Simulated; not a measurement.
## Single-point calculation, with input and output: AlClF

System: AlClF, multiplicity 2.
Method: PBE/def2-SVP, UKS.

The geometry was optimised with wB97X-V/def2-SVP.

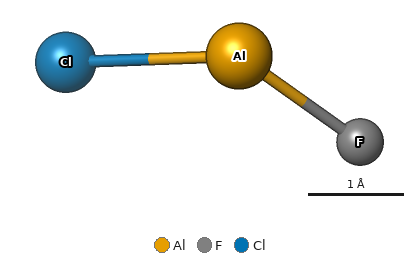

**Figure 1.** The input geometry (ball-and-stick view, seen at an oblique angle). Sticks mark near contacts.

Input:
```yaml
crystal:
  periodic: [false, false, false]
  atoms:
    - {symbol: Al, position_ang: [0.681139, 0.027585, -0.914240]}
    - {symbol: F, position_ang: [1.388860, -1.287900, -1.652196]}
    - {symbol: Cl, position_ang: [1.054001, 1.938615, -1.717165]}
basis:
  gaussian:
    orbitals: def2-SVP
magnetization:
  spin_polarized: true
  initial_magnetization: 1
hamiltonian:
  xc: {name: PBE}
```

Run on 1 thread of Arm Neoverse V1, 24 GiB of memory available, shared host.

Launch command:
```bash
dft run run.yaml --threads 1 --pin off --max-ram 3480MiB --events-out events.jsonl --progress --plain --runs-dir runs
```

The program's output:
```
Functional definition: PBE
  name "PBE"
  parameter kappa = 0.804
  parameter beta = 0.06672455060314922
  exchange = pbe_x(kappa = kappa, mu = beta*pi^2/3)
  correlation = pbe_c(beta = beta)
536 factors; their error is unknown
mean field evaluation 1: about -21816.7218 eV, gradient 2.8e1 eV
mean field evaluation 2: about -21782.0493 eV, gradient 1.0e2 eV
mean field evaluation 4: about -21819.2467 eV, gradient 6.1e0 eV
mean field evaluation 8: about -21819.4132 eV, gradient 2.7e-2 eV
mean field evaluation 16: about -21819.4133 eV, gradient 7.6e-6 eV
mean field -21819.41325003 eV, -801.8486472092 hartree, gradient 7.6e-6 eV, S^2 0.751424; 0 other end points of the search recorded, 0 dependent functions left out
reference -21819.41328420 eV, -801.8486484647 hartree; 20, 19 occupied and 30, 31 virtual orbitals, 536 factors
Total energy: -21819.41328420 eV, -801.8486484647 hartree
```

Results in brief:

| quantity | value |
| --- | --- |
| outcome | converged |
| total energy | −801.848648 hartree |
| basis functions | 50 |
| ⟨S²⟩ | 0.751 |
| SCF solution under orbital rotations | stable |
| wall time | 1.2 s |
| peak memory | 0.1 GiB |
